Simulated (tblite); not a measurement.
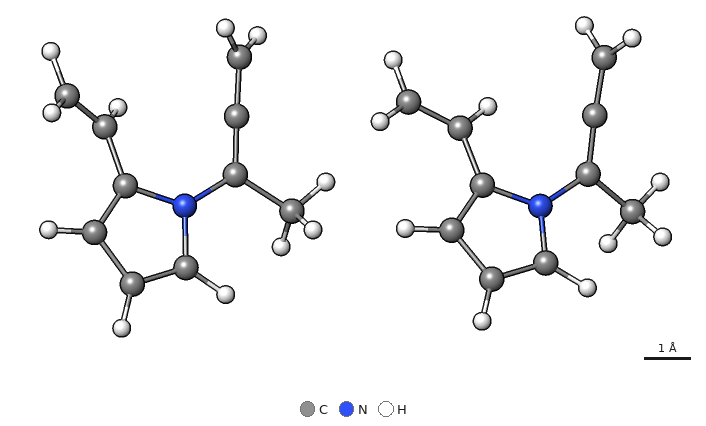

Two geometries of C10H11N, drawn at one scale. One is the start of a relaxation, the other its converged end. Style: ball-and-stick. Shown at a tilt.

Method: GFN2-xTB geometry optimisation, gas phase in tblite. 

**Which geometry has the lower energy?**

The right one is the relaxed one. The largest move after the best rigid fit is that of an H atom, 1.28 Å. Largest moves by element: H 1.28 Å, C 0.56 Å, N 0.14 Å. Among the contacts that change: C–N 1.406 → 1.362 Å, C–N 1.414 → 1.379 Å, C–C 1.420 → 1.439 Å, C–H 1.093 → 1.076 Å. Bond angles that change, for instance: C–N–C 131.2° → 127.0°, C–C–H 119.9° → 115.7°, C–C–C 121.1° → 124.6°. Among other motions, torsion angles change about C–N by about 25°, C–C by about 25°. Over 147 geometry steps the energy falls by 85.7 kJ/mol. Cost: 1.3 s on 1 thread of Arm Neoverse V1, with other jobs on the host.
